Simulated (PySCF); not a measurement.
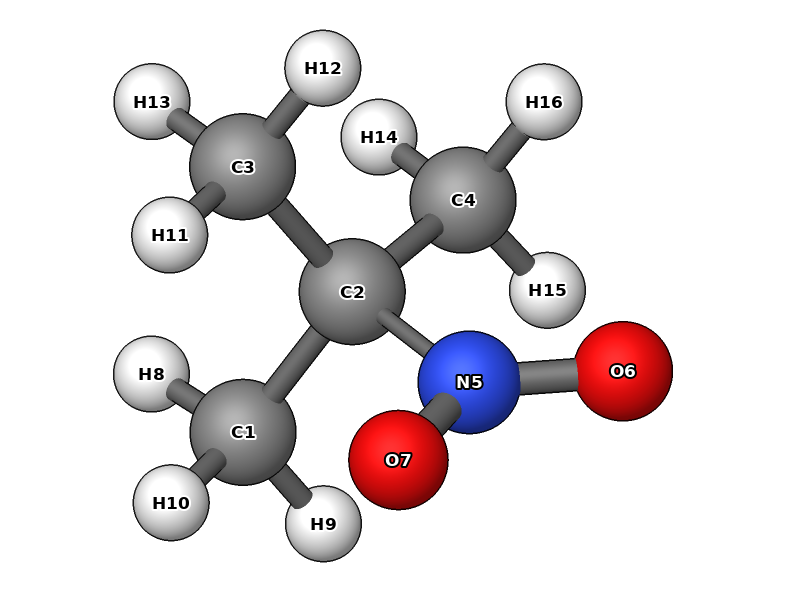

The thickness of each stick grows with its Mayer bond order. The computed structure is the end point of a PBE0-D3(BJ)/def2-SVP optimisation. No frequency run is at hand to confirm it as a minimum. Computed with PBE0/pcSseg-0 (PySCF 2.14.0).

List the Mayer bond orders of C1–H8, C1–H9, C1–C2, C2–C4, C2–N5, C1–H10, C3–H12, C3–H13, C4–H14, C4–H15, C4–H16, N5–O6, N5–O7 (one bond of each equivalent set). Atoms whose distances differ by more than 0.02 Å in this geometry are listed apart.

| bond | Mayer order | length (Å) |
| --- | --- | --- |
| C1–H8 | 0.92 | 1.100 |
| C1–H9 | 0.92 | 1.100 |
| C1–C2 | 0.95 | 1.525 |
| C2–C4 | 0.96 | 1.516 |
| C2–N5 | 0.59 | 1.537 |
| C1–H10 | 0.91 | 1.098 |
| C3–H12 | 0.92 | 1.100 |
| C3–H13 | 0.92 | 1.100 |
| C4–H14 | 0.91 | 1.100 |
| C4–H15 | 0.91 | 1.098 |
| C4–H16 | 0.92 | 1.098 |
| N5–O6 | 1.41 | 1.207 |
| N5–O7 | 1.39 | 1.209 |

Timing: the PBE0/pcSseg-0 NMR shielding run behind this (16 atoms in its input) took 7.9 s on one thread of Arm Neoverse V1, with a peak memory of 0.56 GiB. The host was shared, so the time is rough.
